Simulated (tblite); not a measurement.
**C₃H₉B₂: geometry relaxation (part 1 of 4)**

- system: C₃H₉B₂, multiplicity 2, SMILES BC[B]CC
- method: GFN2-xTB geometry optimisation, gas phase (tblite 0.8.0)

It belongs to a series of runs on one base structure; here: H removed from B.

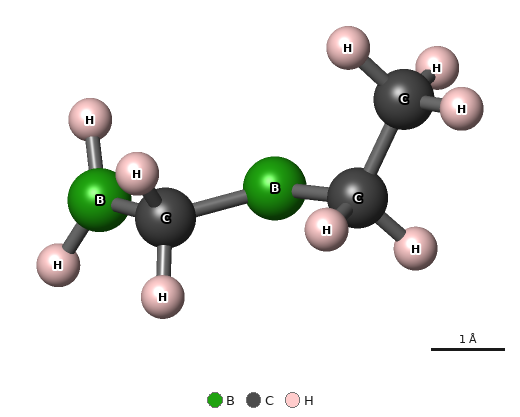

*The starting structure (ball-and-stick view, seen at a tilt).*

Bond lengths as drawn: B–C 1.59 to 1.60 Å, B–H 1.17 to 1.19 Å, C–C 1.52 Å and C–H 1.10 to 1.12 Å.

## Results in brief

| quantity | value |
| --- | --- |
| outcome | converged |
| total energy | −363.9142 eV |
| hardware | 1 CPU thread, shared host |
| wall time | 0.77 s |
| peak memory | 0.18 GiB |

## Input
```
{"job": {"kind": "relax", "xc": "GFN2-xTB", "basis": "xTB"}, "charge": 0, "multiplicity": 2}
B      2.724700     0.503800     0.302800
C      1.435000     0.047800    -0.526500
B      0.255100    -0.266800     0.487100
C     -1.174100    -0.738000    -0.066500
C     -2.269800     0.236600     0.343300
H      3.714600    -0.114100     0.235500
H      2.680700     1.495600     0.951000
H      1.146100     0.854600    -1.213000
H      1.687200    -0.876600    -1.092300
H     -1.403400    -1.744700     0.377200
H     -1.142600    -0.837900    -1.166300
H     -3.249000    -0.126200    -0.048100
H     -2.072200     1.242000    -0.090500
H     -2.333000     0.323400     1.439300
```

The first line tells a small driver script what to run in tblite; the rest is the geometry in Å.

Command:
```bash
OMP_NUM_THREADS=1 python <driver script> task.json out
```

## Log
```
step      E/eV     max force
  0    -363.04098    1.165
  1    -363.11852    0.617
  2    -363.15322    0.408
  3    -363.16289    0.213
  4    -363.16689    0.171
  5    -363.16946    0.187
  6    -363.17406    0.218
  7    -363.17722    0.156
  8    -363.17962    0.136
  9    -363.18210    0.140
 10    -363.18548    0.204
 11    -363.18923    0.215
 12    -363.19274    0.196
 13    -363.19562    0.174
 14    -363.19875    0.186
 15    -363.20366    0.223
 16    -363.21011    0.228
 17    -363.21596    0.238
 18    -363.22168    0.225
 19    -363.22768    0.198
 20    -363.23378    0.238
 21    -363.24139    0.347
 22    -363.25157    0.315
 23    -363.26429    0.485
 24    -363.28507    0.423
 25    -363.31268    0.410
 26    -363.33961    0.578
 27    -363.34537    0.491
 28    -363.36345    0.281
 29    -363.37969    0.279
 30    -363.41659    0.501
 31    -363.46296    0.647
 32    -363.49123    1.075
 33    -363.52802    0.960
 34    -363.59243    0.635
 35    -363.63093    0.571
 36    -363.66614    0.551
 37    -363.68190    0.867
 38    -363.70685    0.432
 39    -363.72221    0.258
 40    -363.73703    0.328
 41    -363.75011    0.368
 42    -363.76677    0.300
 43    -363.77648    0.252
 44    -363.78394    0.219
 45    -363.78856    0.190
 46    -363.79204    0.163
 47    -363.79486    0.131
 48    -363.79766    0.192
 49    -363.80037    0.195
 50    -363.80290    0.124
 51    -363.80527    0.110
 52    -363.80759    0.125
 53    -363.80992    0.151
 54    -363.81262    0.142
 55    -363.81610    0.134
 56    -363.82013    0.141
 57    -363.82382    0.138
 58    -363.82708    0.157
 59    -363.83066    0.145
 60    -363.83440    0.133
 61    -363.83736    0.134
 62    -363.83952    0.125
 63    -363.84157    0.117
 64    -363.84361    0.135
 65    -363.84521    0.133
 66    -363.84701    0.119
 67    -363.84852    0.100
 68    -363.85071    0.131
 69    -363.85339    0.168
 70    -363.85742    0.193
 71    -363.86040    0.116
 72    -363.86164    0.111
 73    -363.86260    0.073
 74    -363.86310    0.058
 75    -363.86371    0.037
 76    -363.86386    0.029
 77    -363.86398    0.021
 78    -363.86408    0.022
 79    -363.86420    0.028
 80    -363.86430    0.027
 81    -363.86437    0.018
 82    -363.86443    0.017
 83    -363.86448    0.016
 84    -363.86454    0.022
 85    -363.86462    0.020
 86    -363.86471    0.022
 87    -363.86480    0.025
 88    -363.86493    0.031
 89    -363.86511    0.038
 90    -363.86536    0.041
 91    -363.86561    0.037
 92    -363.86581    0.029
 93    -363.86595    0.026
 94    -363.86611    0.033
 95    -363.86637    0.035
 96    -363.86678    0.046
 97    -363.86735    0.046
 98    -363.86806    0.059
 99    -363.86895    0.066
100    -363.87015    0.067
101    -363.87216    0.099
102    -363.87410    0.192
103    -363.86528    0.341
104    -363.87765    0.172
105    -363.86701    0.399
106    -363.88082    0.128
107    -363.88121    0.179
108    -363.88422    0.146
109    -363.88533    0.143
110    -363.88703    0.151
111    -363.88857    0.071
112    -363.88951    0.121
113    -363.89032    0.057
114    -363.89097    0.067
115    -363.89161    0.065
116    -363.89211    0.111
117    -363.89284    0.091
118    -363.89361    0.047
119    -363.89442    0.064
120    -363.89486    0.067
121    -363.89536    0.070
122    -363.89605    0.067
123    -363.89653    0.072
124    -363.89742    0.083
125    -363.89830    0.066
126    -363.89913    0.072
127    -363.89943    0.056
128    -363.89975    0.048
129    -363.90009    0.048
130    -363.90061    0.060
131    -363.90120    0.086
132    -363.90172    0.095
133    -363.90234    0.065
134    -363.90286    0.033
135    -363.90321    0.036
136    -363.90351    0.040
137    -363.90376    0.051
138    -363.90413    0.050
139    -363.90461    0.048
140    -363.90509    0.055
141    -363.90492    0.104
142    -363.90569    0.052
143    -363.90600    0.039
144    -363.90636    0.109
145    -363.90723    0.055
146    -363.90775    0.033
147    -363.89552    0.391
148    -363.90829    0.045
149    -363.90860    0.040
150    -363.90736    0.154
151    -363.90921    0.044
152    -363.90948    0.034
153    -363.90954    0.062
154    -363.90986    0.024
155    -363.90998    0.022
156    -363.91049    0.031
157    -363.91070    0.036
158    -363.91080    0.033
159    -363.91093    0.029
160    -363.91105    0.035
161    -363.91114    0.026
162    -363.91118    0.029
163    -363.91123    0.023
164    -363.91133    0.024
165    -363.91145    0.029
166    -363.91162    0.033
167    -363.91185    0.039
168    -363.91214    0.039
169    -363.91250    0.043
170    -363.91289    0.039
171    -363.91323    0.035
172    -363.91349    0.040
173    -363.91361    0.045
174    -363.91362    0.036
175    -363.91375    0.017
176    -363.91378    0.018
177    -363.91383    0.022
178    -363.91387    0.018
179    -363.91391    0.016
180    -363.91396    0.014
181    -363.91399    0.014
182    -363.91402    0.016
183    -363.91404    0.014
184    -363.91406    0.013
185    -363.91410    0.012
186    -363.91414    0.014
187    -363.91418    0.013
188    -363.91421    0.012
189    -363.91423    0.009
```

## Trajectory as extended XYZ (Å, eV, eV/Å), 57 of the 190 frames kept, from step=0 to step=189
```
14
Properties=species:S:1:pos:R:3:forces:R:3 step=0 energy=-363.04098
B     2.7247    0.5038    0.3028   -0.4830   0.2160  -0.1260
C     1.4350    0.0478   -0.5265    0.8080  -0.1820   0.6930
B     0.2551   -0.2668    0.4871   -0.0600  -0.0790  -1.0020
C    -1.1741   -0.7380   -0.0665    0.7900  -0.5340   0.6690
C    -2.2698    0.2366    0.3433   -0.7660   0.2950  -0.2940
H     3.7146   -0.1141    0.2355    0.0210  -0.0450   0.1580
H     2.6807    1.4956    0.9510    0.0470  -0.2790  -0.2200
H     1.1461    0.8546   -1.2130   -0.1530  -0.3600   0.0400
H     1.6872   -0.8766   -1.0923   -0.4310   0.6080   0.0320
H    -1.4034   -1.7447    0.3772    0.0330   0.6830  -0.4960
H    -1.1426   -0.8379   -1.1663   -0.1810  -0.0660   0.3460
H    -3.2490   -0.1262   -0.0481    0.5680   0.3870   0.3400
H    -2.0722    1.2420   -0.0905   -0.1840  -0.6530   0.3540
H    -2.3330    0.3234    1.4393   -0.0080   0.0100  -0.4950
14
Properties=species:S:1:pos:R:3:forces:R:3 step=3 energy=-363.16289
B     2.7181    0.5093    0.3001    0.1860  -0.0190   0.0430
C     1.4625    0.0472   -0.5047    0.0020   0.0310  -0.0650
B     0.2581   -0.2676    0.4462    0.1170   0.0690   0.0230
C    -1.1521   -0.7421   -0.0503   -0.0750   0.1230  -0.0940
C    -2.2781    0.2352    0.3376    0.1720  -0.1250   0.0140
H     3.7104   -0.1133    0.2462   -0.0040  -0.0160   0.1480
H     2.6822    1.4859    0.9413    0.0060   0.0640  -0.0210
H     1.1396    0.8301   -1.2044   -0.0760  -0.1200   0.0720
H     1.6676   -0.8504   -1.0951   -0.0650   0.0480  -0.1510
H    -1.4042   -1.7234    0.3592   -0.0080  -0.0340  -0.0030
H    -1.1528   -0.8434   -1.1452   -0.1140  -0.0720   0.0200
H    -3.2354   -0.1127   -0.0378   -0.0780  -0.0190  -0.0240
H    -2.0803    1.2192   -0.0779   -0.0110   0.0440  -0.0160
H    -2.3363    0.3255    1.4180   -0.0510   0.0260   0.0540
14
Properties=species:S:1:pos:R:3:forces:R:3 step=7 energy=-363.17722
B     2.7366    0.5101    0.3035   -0.1020  -0.0120  -0.0520
C     1.4781    0.0453   -0.5077    0.0000  -0.0520  -0.0200
B     0.2709   -0.2576    0.4433   -0.0980  -0.0390  -0.0600
C    -1.1484   -0.7362   -0.0552    0.0270  -0.0710   0.0540
C    -2.2727    0.2301    0.3400   -0.1230   0.0960  -0.0020
H     3.7194   -0.1233    0.2830    0.0370  -0.0420   0.1270
H     2.6861    1.4975    0.9332    0.0390  -0.0050  -0.0700
H     1.1190    0.8156   -1.1950   -0.0270   0.1310   0.0210
H     1.6542   -0.8380   -1.1286    0.0720  -0.0100  -0.0370
H    -1.4010   -1.7203    0.3553    0.0680   0.0230   0.0470
H    -1.1773   -0.8574   -1.1466    0.0160   0.0280  -0.0220
H    -3.2371   -0.1131   -0.0371    0.0690  -0.0150   0.0190
H    -2.0840    1.2185   -0.0765   -0.0030  -0.0090   0.0160
H    -2.3445    0.3284    1.4215    0.0230  -0.0240  -0.0200
14
Properties=species:S:1:pos:R:3:forces:R:3 step=10 energy=-363.18548
B     2.7389    0.5059    0.2996    0.0270  -0.0770   0.0210
C     1.4835    0.0384   -0.5175   -0.0720   0.0500  -0.0510
B     0.2681   -0.2555    0.4348    0.0570  -0.0030  -0.1030
C    -1.1484   -0.7372   -0.0555   -0.0950   0.0980  -0.0460
C    -2.2786    0.2354    0.3425    0.1580  -0.1290  -0.0070
H     3.7272   -0.1356    0.3294   -0.1760   0.0310   0.0530
H     2.6947    1.5056    0.9153    0.0040  -0.0430  -0.1180
H     1.1022    0.8259   -1.1827    0.0750   0.0030   0.0960
H     1.6583   -0.8324   -1.1586    0.0540   0.0450   0.0140
H    -1.3887   -1.7185    0.3631    0.0050  -0.0180   0.0580
H    -1.1913   -0.8625   -1.1502    0.0420   0.0300   0.0990
H    -3.2331   -0.1180   -0.0361   -0.0760  -0.0110  -0.0180
H    -2.0865    1.2208   -0.0749   -0.0160   0.0200   0.0080
H    -2.3470    0.3272    1.4238    0.0110   0.0030  -0.0070
14
Properties=species:S:1:pos:R:3:forces:R:3 step=14 energy=-363.19875
B     2.7351    0.4860    0.2995   -0.0980   0.0350   0.0680
C     1.4899    0.0331   -0.5396    0.0770  -0.0040   0.0060
B     0.2744   -0.2524    0.4021    0.0370   0.0240   0.1050
C    -1.1522   -0.7325   -0.0559    0.1240  -0.0710   0.0490
C    -2.2768    0.2295    0.3442   -0.1180   0.0640   0.0160
H     3.7031   -0.1600    0.4184   -0.0640  -0.1730  -0.0260
H     2.7085    1.5137    0.8571   -0.0460   0.0990  -0.0280
H     1.0919    0.8508   -1.1487    0.0840   0.0600  -0.0960
H     1.6762   -0.8104   -1.2092   -0.0050   0.0270  -0.0570
H    -1.3668   -1.7125    0.3858   -0.0260   0.0310  -0.0210
H    -1.2065   -0.8665   -1.1431    0.0130  -0.0430  -0.0650
H    -3.2354   -0.1251   -0.0344    0.0180   0.0200   0.0280
H    -2.0950    1.2217   -0.0680   -0.0080  -0.0520   0.0010
H    -2.3470    0.3241    1.4249    0.0100  -0.0190   0.0190
14
Properties=species:S:1:pos:R:3:forces:R:3 step=17 energy=-363.21596
B     2.7126    0.4589    0.3247   -0.0630   0.1330  -0.0010
C     1.5094    0.0340   -0.5765   -0.0690   0.0240   0.0080
B     0.3049   -0.2398    0.3745   -0.1420  -0.0420  -0.0400
C    -1.1380   -0.7294   -0.0510   -0.0080  -0.0170   0.0780
C    -2.2808    0.2185    0.3509   -0.0350   0.1110   0.0300
H     3.6241   -0.2368    0.5395   -0.0160  -0.1700   0.0650
H     2.7148    1.5467    0.7550    0.0290   0.0440   0.0980
H     1.1124    0.8972   -1.1175    0.0500   0.0360  -0.2300
H     1.7035   -0.7652   -1.2938   -0.0560   0.0020  -0.0360
H    -1.3447   -1.6993    0.4173    0.0460   0.0060  -0.0690
H    -1.2189   -0.8819   -1.1372    0.0930  -0.0440   0.0510
H    -3.2452   -0.1314   -0.0269    0.1680  -0.0470   0.0770
H    -2.1107    1.2125   -0.0584    0.0210   0.0080  -0.0290
H    -2.3440    0.3155    1.4325   -0.0170  -0.0420   0.0010
14
Properties=species:S:1:pos:R:3:forces:R:3 step=20 energy=-363.23378
B     2.6848    0.4609    0.3452    0.0750  -0.1110  -0.0460
C     1.5012    0.0491   -0.5927   -0.0690   0.1390  -0.1220
B     0.3083   -0.2389    0.3701    0.0850   0.0630  -0.1160
C    -1.1318   -0.7293   -0.0392   -0.0740   0.0600  -0.0630
C    -2.2796    0.2217    0.3580    0.1980  -0.1010   0.0110
H     3.5594   -0.2962    0.5668   -0.1520   0.1170   0.1410
H     2.7123    1.5676    0.7312    0.0860  -0.0880   0.1350
H     1.1551    0.9249   -1.1529   -0.0620  -0.0820  -0.1390
H     1.7103   -0.7476   -1.3131   -0.0940   0.0310   0.0680
H    -1.3396   -1.6975    0.4218    0.0150  -0.0850   0.0300
H    -1.1935   -0.8905   -1.1266   -0.0090   0.0110   0.0690
H    -3.2346   -0.1398   -0.0141   -0.0150  -0.0850  -0.0130
H    -2.1125    1.2094   -0.0605    0.0270   0.0760   0.0080
H    -2.3404    0.3058    1.4391   -0.0110   0.0550   0.0360
14
Properties=species:S:1:pos:R:3:forces:R:3 step=24 energy=-363.28507
B     2.6336    0.4444    0.3685   -0.3230   0.1160  -0.0120
C     1.4853    0.1212   -0.6755    0.2830  -0.0360  -0.0380
B     0.3387   -0.2099    0.3013    0.1250   0.0950   0.2070
C    -1.1134   -0.7294   -0.0171    0.3750  -0.1810   0.0750
C    -2.2451    0.2172    0.3797   -0.3220   0.0400   0.0000
H     3.3685   -0.4008    0.7390   -0.1750   0.1700  -0.0130
H     2.7542    1.5702    0.7164    0.0350  -0.3280   0.0510
H     1.1999    0.9707   -1.2890   -0.0640   0.2240  -0.0610
H     1.6831   -0.6905   -1.3708    0.0670  -0.2210  -0.0740
H    -1.3044   -1.7078    0.4421    0.0550   0.1330   0.1190
H    -1.1653   -0.9157   -1.0903   -0.2110   0.0370  -0.2850
H    -3.1905   -0.1892    0.0189   -0.0250   0.1070  -0.0550
H    -2.1097    1.2143   -0.0516    0.0160  -0.2410   0.1210
H    -2.3355    0.3049    1.4614    0.1640   0.0840  -0.0350
14
Properties=species:S:1:pos:R:3:forces:R:3 step=27 energy=-363.34537
B     2.4987    0.4078    0.4083   -0.2880  -0.0040   0.1030
C     1.4950    0.2187   -0.8091    0.0190  -0.2300   0.0510
B     0.4177   -0.1557    0.2238   -0.1890   0.1630  -0.0580
C    -1.0475   -0.7409    0.0137   -0.0580   0.1520  -0.0470
C    -2.2205    0.1875    0.4060    0.1050   0.0190   0.0440
H     3.0223   -0.5091    0.9644   -0.1750   0.3050  -0.3420
H     2.8099    1.5152    0.6609   -0.0680  -0.1310   0.2540
H     1.2883    1.0836   -1.4456    0.1390  -0.1320   0.2150
H     1.6874   -0.6364   -1.4488    0.0510  -0.1380  -0.2470
H    -1.2467   -1.7015    0.5119    0.3070   0.1990  -0.0300
H    -1.1423   -0.9297   -1.0667   -0.1090  -0.0830   0.1060
H    -3.1618   -0.2371    0.0483    0.1430   0.0700   0.0520
H    -2.1083    1.1836   -0.0187    0.0500  -0.0800  -0.1160
H    -2.2928    0.3134    1.4847    0.0730  -0.1110   0.0150
14
Properties=species:S:1:pos:R:3:forces:R:3 step=30 energy=-363.41659
B     2.4117    0.4185    0.4259    0.1590  -0.1140   0.2040
C     1.4949    0.2002   -0.8337   -0.1790  -0.0880  -0.0900
B     0.4128   -0.1234    0.2199    0.0640   0.2370  -0.4370
C    -1.0355   -0.7240    0.0121   -0.0050   0.0800  -0.0620
C    -2.2089    0.1836    0.4139    0.1580   0.0400   0.0050
H     2.9544   -0.4983    0.9257   -0.0410  -0.0570   0.0200
H     2.7992    1.4923    0.7109   -0.2990   0.0070   0.1070
H     1.3279    1.0858   -1.4498    0.0010  -0.2200   0.0550
H     1.6999   -0.6656   -1.4686   -0.0050   0.1540  -0.0480
H    -1.1977   -1.6719    0.5226    0.1970  -0.1480   0.1240
H    -1.1526   -0.9349   -1.0604   -0.0100  -0.0410   0.0500
H    -3.1462   -0.2270    0.0547   -0.0920  -0.1330   0.0390
H    -2.0959    1.1616   -0.0296    0.0520   0.2890  -0.0920
H    -2.2645    0.3027    1.4894    0.0000  -0.0080   0.1260
14
Properties=species:S:1:pos:R:3:forces:R:3 step=34 energy=-363.59243
B     2.1178    0.3899    0.5197    0.1910  -0.2220  -0.3000
C     1.4810    0.2421   -1.0252    0.4080   0.2690  -0.0900
B     0.4498    0.0405    0.0106   -0.4490  -0.0620   0.3410
C    -0.9454   -0.6894    0.0377    0.0910  -0.2050   0.1570
C    -2.1312    0.1734    0.4602   -0.2340   0.0780  -0.0250
H     2.4389   -0.5913    1.1154   -0.0780   0.1310  -0.0130
H     2.7621    1.3640    0.7778   -0.5720  -0.2530  -0.1090
H     1.5075    1.1517   -1.6046    0.3040   0.0490  -0.0120
H     1.7249   -0.6220   -1.6353    0.1820   0.0420  -0.0500
H    -0.9600   -1.6105    0.6298    0.1250   0.1030   0.0420
H    -1.1539   -0.9849   -0.9884    0.0290  -0.2110  -0.2520
H    -3.0640   -0.2887    0.1274    0.0680   0.0140   0.1470
H    -2.0612    1.1423   -0.0345   -0.0690   0.0480   0.2610
H    -2.1671    0.2825    1.5424    0.0040   0.2170  -0.0970
```

Hardware: one thread of Arm Neoverse V1. The machine was shared with other jobs.
